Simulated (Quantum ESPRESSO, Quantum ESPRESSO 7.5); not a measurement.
# 1T-NiCl2, 1 layer: parallel layout and speed

Which layout of ranks, pools and threads suits 1T-NiCl2, 1 layer? The physics should not care; the clock does.

Method: plane-wave DFT, PBE, GBRV ultrasoft pseudopotentials, in Quantum ESPRESSO 7.5.

## 1. Set-up

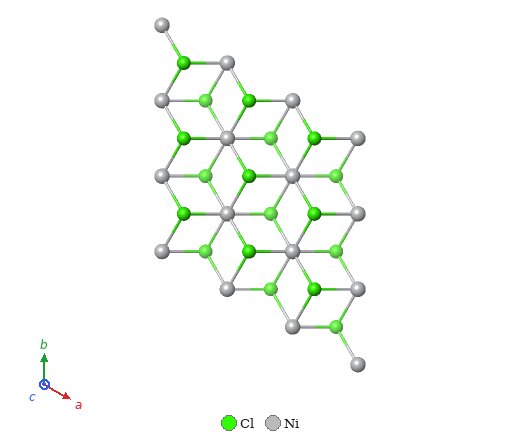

The cell as given, from above (chlorine green, nickel light grey). 3×3×1 cells are drawn. Some periodic images of atoms are drawn too.

The cell holds 3 atoms: 2 Cl and 1 Ni. Its edges and angles: a = 3.500 Å, b = 3.500 Å, c = 18.829 Å, α = 90.0°, β = 90.0°, γ = 120.0°. It derives from NiCl2. Vacuum lies along c.

As a file:

```cif
data_structure
_symmetry_space_group_name_H-M 'P 1'
_symmetry_Int_Tables_number 1
_cell_length_a 3.5000
_cell_length_b 3.5000
_cell_length_c 18.8289
_cell_angle_alpha 90.000
_cell_angle_beta 90.000
_cell_angle_gamma 120.000
_cell_volume 199.75
loop_
_atom_site_label
_atom_site_type_symbol
_atom_site_fract_x
_atom_site_fract_y
_atom_site_fract_z
_atom_site_occupancy
Cl1 Cl 0.66667 0.33333 0.95143 1
Ni2 Ni 0.00000 0.00000 0.00000 1
Cl3 Cl 0.33333 0.66667 0.04857 1
```

## 2. Ground state: 4 ranks, 4 pools, 1 thread a rank

The first run is the reference of the series.

c0.in

```
&control
  prefix = 'c0'
  outdir = './out'
  pseudo_dir = './pseudo'
  calculation = 'scf'
  tprnfor = .true.
/
&system
  ibrav = 0
  nat = 3
  ntyp = 2
  ecutwfc = 40
  ecutrho = 200
  occupations = 'smearing'
  smearing = 'fd'
  degauss = 0.004
  assume_isolated = 'esm'
  esm_bc = 'bc1'
  nspin = 2
  starting_magnetization(2) = 0.33
/
&electrons
  conv_thr = 1e-07
  mixing_beta = 0.4
  electron_maxstep = 120
  mixing_mode = 'local-TF'
/
ATOMIC_SPECIES
  Cl  35.4500  cl_pbe_v1.4.uspp.F.UPF
  Ni  58.6934  ni_pbe_v1.4.uspp.F.UPF
CELL_PARAMETERS angstrom
  3.50000000000000 0.00000000000000 0.00000000000000
  -1.75000000000000 3.03108891324554 0.00000000000000
  0.00000000000000 0.00000000000000 18.82886923170211
ATOMIC_POSITIONS crystal
  Cl  0.666666666667 0.333333333333 -0.048565561989
  Ni  0.000000000000 0.000000000000 0.000000000000
  Cl  0.333333333333 0.666666666667 0.048565561989
K_POINTS automatic
  12 12 1 0 0 0
```

The run is started by

```console
$ OMP_NUM_THREADS=1 mpirun -n 4 pw.x -nk 4 -in c0.in > c0.out
```

Output:

```text
Program PWSCF v.7.5 starts
[citation notice left out]

     Parallel version (MPI & OpenMP), running on       4 processor cores
     Number of MPI processes:                 4
     Threads/MPI process:                     1

     MPI processes distributed on     1 nodes
[...]
Current dimensions of program PWSCF are:
     Max number of different atomic species (ntypx) = 10
     Max number of k-points (npk) =  40000
     Max angular momentum in pseudopotentials (lmaxx) =  4
     Message from routine setup:
     using ibrav=0 with symmetry is DISCOURAGED, use correct ibrav instead

     K-points division:     npool     =       4
     Subspace diagonalization in iterative solution of the eigenvalue problem:
     a serial algorithm will be used

     G-vector sticks info
     --------------------
     sticks:   dense  smooth     PW     G-vecs:    dense   smooth      PW
     Sum         595     475    151                64295    45965    7705

     Using Slab Decomposition

     bravais-lattice index     =            0
     lattice parameter (alat)  =       6.6140  a.u.
     unit-cell volume          =    1347.9928 (a.u.)^3
     number of atoms/cell      =            3
     number of atomic types    =            2
     number of electrons       =        32.00
     number of Kohn-Sham states=           20
     kinetic-energy cutoff     =      40.0000  Ry
     charge density cutoff     =     200.0000  Ry
     scf convergence threshold =      1.0E-07
     mixing beta               =       0.4000
     number of iterations used =            8  local-TF  mixing
     Exchange-correlation=  SLA  PW   PBX  PBC
                           (   1   4   3   4   0   0   0)

     Effective Screening Medium Method
     =================================
     Boundary Conditions: Vacuum-Slab-Vacuum
     total charge in unit cell        =   0.0000
     grid points for fit at edges     =        4

     celldm(1)=   6.614041  celldm(2)=   0.000000  celldm(3)=   0.000000
     celldm(4)=   0.000000  celldm(5)=   0.000000  celldm(6)=   0.000000

     crystal axes: (cart. coord. in units of alat)
               a(1) = (   1.000000   0.000000   0.000000 )
               a(2) = (  -0.500000   0.866025   0.000000 )
               a(3) = (   0.000000   0.000000   5.379677 )

     reciprocal axes: (cart. coord. in units 2 pi/alat)
               b(1) = (  1.000000  0.577350 -0.000000 )
               b(2) = (  0.000000  1.154701  0.000000 )
               b(3) = (  0.000000 -0.000000  0.185885 )

     PseudoPot. # 1 for Cl read from file:
     ./pseudo/cl_pbe_v1.4.uspp.F.UPF
     Pseudo is Ultrasoft + core correction, Zval =  7.0
     Generated by new atomic code, or converted to UPF format
     Using radial grid of  909 points,  6 beta functions with:
                l(1) =   0
                l(2) =   0
                l(3) =   1
                l(4) =   1
                l(5) =   2
                l(6) =   2
     Q(r) pseudized with  8 coefficients,  rinner =    1.300   1.300   1.300
                                                       1.300   1.300

     PseudoPot. # 2 for Ni read from file:
     ./pseudo/ni_pbe_v1.4.uspp.F.UPF
     Pseudo is Ultrasoft + core correction, Zval = 18.0
     Generated by new atomic code, or converted to UPF format
     Using radial grid of  865 points,  6 beta functions with:
                l(1) =   0
                l(2) =   0
                l(3) =   1
                l(4) =   1
                l(5) =   2
                l(6) =   2
     Q(r) pseudized with 10 coefficients,  rinner =    0.980   0.980   0.980
                                                       0.980   0.980

     atomic species   valence    mass     pseudopotential
     Cl                7.00    35.45000     Cl( 1.00)
     Ni               18.00    58.69340     Ni( 1.00)

     Starting magnetic structure
     atomic species   magnetization
     Cl              0.000
     Ni              0.330

     12 Sym. Ops., with inversion, found

   Cartesian axes

     site n.     atom                  positions (alat units)
         1        Cl     tau(   1) = (   0.5000000   0.2886751  -0.2612670  )
         2        Ni     tau(   2) = (   0.0000000   0.0000000   0.0000000  )
         3        Cl     tau(   3) = (  -0.0000000   0.5773503   0.2612670  )

     number of k points=    19  Fermi-Dirac smearing, width (Ry)=  0.0040
                       cart. coord. in units 2pi/alat
        k(    1) = (   0.0000000   0.0000000   0.0000000), wk =   0.0069444
        k(    2) = (   0.0000000   0.0962250   0.0000000), wk =   0.0416667
        k(    3) = (   0.0000000   0.1924501   0.0000000), wk =   0.0416667
        k(    4) = (   0.0000000   0.2886751   0.0000000), wk =   0.0416667
        k(    5) = (   0.0000000   0.3849002   0.0000000), wk =   0.0416667
        k(    6) = (   0.0000000   0.4811252   0.0000000), wk =   0.0416667
        k(    7) = (   0.0000000  -0.5773503   0.0000000), wk =   0.0208333
        k(    8) = (   0.0833333   0.1443376   0.0000000), wk =   0.0416667
        k(    9) = (   0.0833333   0.2405626   0.0000000), wk =   0.0833333
        k(   10) = (   0.0833333   0.3367877   0.0000000), wk =   0.0833333
[...]
k(   19) = (   0.3333333   0.5773503   0.0000000), wk =   0.0138889

     Dense  grid:    64295 G-vectors     FFT dimensions: (  30,  30, 162)

     Smooth grid:    45965 G-vectors     FFT dimensions: (  27,  27, 144)

     Estimated max dynamical RAM per process >     137.93 MB

     Estimated total dynamical RAM >     457.52 MB

     Check: negative core charge=   -0.000004
     Generating pointlists ...
     new r_m :   0.2614 (alat units)  1.7290 (a.u.) for type    1
     new r_m :   0.2614 (alat units)  1.7290 (a.u.) for type    2

     Initial potential from superposition of free atoms

     starting charge      30.0000, renormalised to      32.0000

     negative rho (up, down):  1.748E-02 1.703E-02
     Starting wfcs are   21 randomized atomic wfcs

     total cpu time spent up to now is        1.4 secs

     per-process dynamical memory:    70.5 Mb

     Self-consistent Calculation

     iteration #  1     ecut=    40.00 Ry     beta= 0.40
     Davidson diagonalization with overlap
     ethr =  1.00E-02,  avg # of iterations = 13.6

     negative rho (up, down):  4.714E-02 3.147E-02

     total cpu time spent up to now is        6.8 secs

     total energy              =    -406.35718898 Ry
     estimated scf accuracy    <      31.38197447 Ry

     total magnetization       =     0.78 Bohr mag/cell
[...]
estimated scf accuracy    <       0.00096927 Ry

     total magnetization       =     2.00 Bohr mag/cell
     absolute magnetization    =     2.06 Bohr mag/cell

     iteration # 10     ecut=    40.00 Ry     beta= 0.40
[...]
c_bands:  1 eigenvalues not converged
     c_bands:  1 eigenvalues not converged
     c_bands:  1 eigenvalues not converged
[...]
negative rho (up, down):  1.584E-02 1.542E-02

[...]
total energy              =    -409.88104668 Ry
     estimated scf accuracy    <       0.00062522 Ry

     total magnetization       =     2.00 Bohr mag/cell
     absolute magnetization    =     2.06 Bohr mag/cell

     iteration # 11     ecut=    40.00 Ry     beta= 0.40
[...]
c_bands:  1 eigenvalues not converged
     c_bands:  2 eigenvalues not converged
     c_bands:  1 eigenvalues not converged
     c_bands:  1 eigenvalues not converged
     c_bands:  1 eigenvalues not converged
     c_bands:  1 eigenvalues not converged
     c_bands:  3 eigenvalues not converged
     c_bands:  1 eigenvalues not converged
[...]
negative rho (up, down):  1.584E-02 1.552E-02

[...]
total energy              =    -409.88139861 Ry
     estimated scf accuracy    <       0.00007245 Ry

     total magnetization       =     2.00 Bohr mag/cell
     absolute magnetization    =     2.06 Bohr mag/cell

     iteration # 12     ecut=    40.00 Ry     beta= 0.40
[...]
c_bands:  1 eigenvalues not converged
     c_bands:  1 eigenvalues not converged
     c_bands:  3 eigenvalues not converged
[...]
negative rho (up, down):  1.578E-02 1.547E-02

[...]
total energy              =    -409.88141355 Ry
     estimated scf accuracy    <       0.00004747 Ry

     total magnetization       =     2.00 Bohr mag/cell
     absolute magnetization    =     2.06 Bohr mag/cell

     iteration # 13     ecut=    40.00 Ry     beta= 0.40
[...]
c_bands:  1 eigenvalues not converged
[...]
negative rho (up, down):  1.575E-02 1.543E-02

[...]
total energy              =    -409.88138799 Ry
     estimated scf accuracy    <       0.00002208 Ry

     total magnetization       =     2.00 Bohr mag/cell
     absolute magnetization    =     2.06 Bohr mag/cell

     iteration # 14     ecut=    40.00 Ry     beta= 0.40
[...]
c_bands:  1 eigenvalues not converged
[...]
negative rho (up, down):  1.579E-02 1.546E-02

[...]
total energy              =    -409.88142175 Ry
     estimated scf accuracy    <       0.00001419 Ry

     total magnetization       =     2.00 Bohr mag/cell
     absolute magnetization    =     2.06 Bohr mag/cell

     iteration # 15     ecut=    40.00 Ry     beta= 0.40
[...]
negative rho (up, down):  1.579E-02 1.546E-02

[...]
total energy              =    -409.88144226 Ry
     estimated scf accuracy    <       0.00000109 Ry

     total magnetization       =     2.00 Bohr mag/cell
     absolute magnetization    =     2.06 Bohr mag/cell

     iteration # 16     ecut=    40.00 Ry     beta= 0.40
[...]
c_bands:  1 eigenvalues not converged
[...]
negative rho (up, down):  1.578E-02 1.545E-02

[...]
total energy              =    -409.88143275 Ry
     estimated scf accuracy    <       0.00000017 Ry

     total magnetization       =     2.00 Bohr mag/cell
     absolute magnetization    =     2.06 Bohr mag/cell

     iteration # 17     ecut=    40.00 Ry     beta= 0.40
[...]
negative rho (up, down):  1.577E-02 1.544E-02

[...]
total energy              =    -409.88141753 Ry
     estimated scf accuracy    <       0.00000014 Ry

     total magnetization       =     2.00 Bohr mag/cell
     absolute magnetization    =     2.06 Bohr mag/cell

     iteration # 18     ecut=    40.00 Ry     beta= 0.40
[...]
negative rho (up, down):  1.577E-02 1.543E-02

[...]
total energy              =    -409.88140926 Ry
     estimated scf accuracy    <       0.00000017 Ry

     total magnetization       =     2.00 Bohr mag/cell
     absolute magnetization    =     2.06 Bohr mag/cell

     iteration # 19     ecut=    40.00 Ry     beta= 0.40
[...]
negative rho (up, down):  1.577E-02 1.543E-02

     Magnetic moment per site  (integrated on atomic sphere of radius R)
     atom   1 (R=0.261)  charge=  4.8042  magn=  0.2481
     atom   2 (R=0.261)  charge= 16.0822  magn=  1.3502
     atom   3 (R=0.261)  charge=  4.8042  magn=  0.2481

[...]
End of self-consistent calculation

 ------ SPIN UP ------------

          k = 0.0000 0.0000 0.0000 (  5795 PWs)   bands (ev):

  -110.2652 -70.8343 -70.8343 -70.2844 -23.7562 -20.9660 -12.1738 -12.1738
   -11.4859  -8.5413  -8.5413  -8.4791  -8.4791  -8.3240  -7.2281  -5.8270
    -5.8270  -1.1279  -0.5749  -0.2699

          k = 0.0000 0.0962 0.0000 (  5813 PWs)   bands (ev):

  -110.2652 -70.8345 -70.8344 -70.2844 -23.6898 -20.9839 -12.2220 -12.1379
   -11.4595  -9.1085  -8.9375  -8.3961  -8.1727  -8.0295  -7.2181  -5.9755
    -5.8522  -0.9306  -0.4662  -0.1282

          k = 0.0000 0.1925 0.0000 (  5791 PWs)   bands (ev):

  -110.2652 -70.8350 -70.8345 -70.2844 -23.4972 -21.0407 -12.3418 -12.0314
   -11.4377  -9.8264  -9.3912  -8.3862  -8.0037  -7.6406  -7.3077  -6.3403
    -5.8734  -0.4707  -0.1803   0.2813

          k = 0.0000 0.2887 0.0000 (  5774 PWs)   bands (ev):

  -110.2651 -70.8358 -70.8347 -70.2843 -23.1992 -21.1448 -12.5325 -11.8587
   -11.5943 -10.2071  -9.8373  -8.4229  -8.0273  -7.5828  -7.3397  -6.6489
    -5.8185  -0.2365   0.2684   0.2904

          k = 0.0000 0.3849 0.0000 (  5738 PWs)   bands (ev):

  -110.2651 -70.8365 -70.8348 -70.2842 -22.8335 -21.3051 -12.8875 -11.7762
   -11.6264 -10.2585 -10.1503  -8.5569  -8.1620  -7.8720  -7.4930  -6.5352
    -5.7103  -0.4333   0.6484   1.0296

          k = 0.0000 0.4811 0.0000 (  5746 PWs)   bands (ev):

  -110.2651 -70.8371 -70.8349 -70.2841 -22.4658 -21.5138 -13.2734 -11.7647
   -11.3449 -10.6483 -10.0397  -8.6547  -8.2935  -8.0175  -7.8585  -6.3126
    -5.6167  -0.5486   0.9681   1.9062

[...]
the Fermi energy is    -5.3622 ev

!    total energy              =    -409.88140714 Ry
     estimated scf accuracy    <       0.00000001 Ry
     smearing contrib. (-TS)   =      -0.00005342 Ry
     internal energy E=F+TS    =    -409.88135372 Ry

     The total energy is F=E-TS. E is the sum of the following terms:
     one-electron contribution =     291.87997226 Ry
     hartree contribution      =    -148.98030894 Ry
     xc contribution           =     -54.75925498 Ry
     ewald contribution        =    -498.02176207 Ry

     total magnetization       =     2.00 Bohr mag/cell
     absolute magnetization    =     2.06 Bohr mag/cell

     convergence has been achieved in  19 iterations

     negative rho (up, down):  1.577E-02 1.543E-02

     Forces acting on atoms (cartesian axes, Ry/au):

     atom    1 type  1   force =     0.00000000    0.00000000   -0.17103145
     atom    2 type  2   force =     0.00000000    0.00000000    0.00000000
     atom    3 type  1   force =     0.00000000    0.00000000    0.17103145

     Total force =     0.241875     Total SCF correction =     0.000267

[...]
=------------------------------------------------------------------------------=
   JOB DONE.
=------------------------------------------------------------------------------=
```

It took 77 s on 4 MPI ranks of Arm Neoverse V1, shared host; peak memory 0.64 GiB; 5.1 min of CPU time.

Numbers from this step:

```
free energy                                                    : -5576.7206 eV
energy at zero smearing                                        : -5576.7203 eV
Fermi energy                                                   : -5.362 eV
magnetization                                                  : 2 μB
absolute magnetization                                         : 2.06 μB
site moments                                                   : 0.2481, 1.350, 0.2481 μB
vacuum line at the lower end of the cell, over the Fermi level : 5.362 eV
vacuum line at the upper end of the cell, over the Fermi level : 5.362 eV
```

Electrostatic potential energy of an electron; zero at the Fermi level. The potential energy, planar mean by z:

```
z (Å)  potential energy, planar mean (eV)
   -9                                5.36
   -8                                5.36
   -7                                5.36
   -6                                5.36
   -5                                5.36
   -4                                5.36
   -3                                5.32
   -2                                4.14
   -1                               -13.3
    0                               -14.5
    1                               -13.3
    2                                4.14
    3                                5.32
    4                                5.36
    5                                5.36
    6                                5.36
    7                                5.36
    8                                5.36
    9                                5.36
```

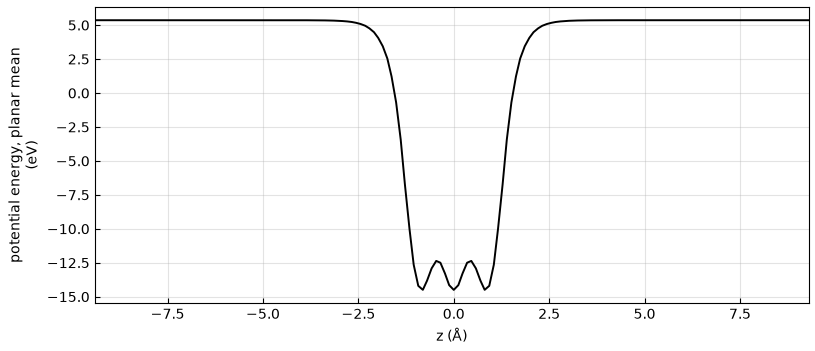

Potential energy, planar mean, plotted against z.

The program's own clock; routines nest. Time by routine:

```
   routine  wall time (s)  calls
     PWSCF          76.58      1
 electrons          74.64      1
   c_bands          55.45     19
   cegterg          49.32    190
     h_psi           37.8   2298
      fftw          34.17  34436
  vloc_psi          32.69   2298
  sum_band           8.79     19
   mix_rho           5.67     19
      ffts           3.51   2292
    calbec           3.01   2528
      newd           2.64     20
add_vuspsi           2.57   2298
     s_psi           2.45   2298
```

The vacuum levels are read from the outermost 0.7 Å of the cell on either side.

The run needed 19 iterations to bring the estimated error under 1e-07 Ry; the largest force on any atom, held or free, is 4.40 eV/Å, so this geometry is far from relaxed and its levels are not those of the real material. The cell keeps a moment of 2.0 μB.

Inside the slab this potential holds the local part of the pseudopotentials, which can be repulsive at the nuclei; only its value in the vacuum has a meaning of its own.

(Continued in part 2 of 4.)

[Logs are printed without paths, hosts, clocks, repeated set-up lines and the standing remarks that a program may print on its own settings, such as how far it seeks lower states.]

[Hosts, paths, dates, database ids (printed as entryN), source tags and the programs' standing remarks are cut or masked in the printed files.]

[Maps of the electrostatic potential energy from the unnamed code leave out the sawtooth potential of an applied field or a dipole correction, so their vacuum need not be flat; planar profiles and work functions include it.]
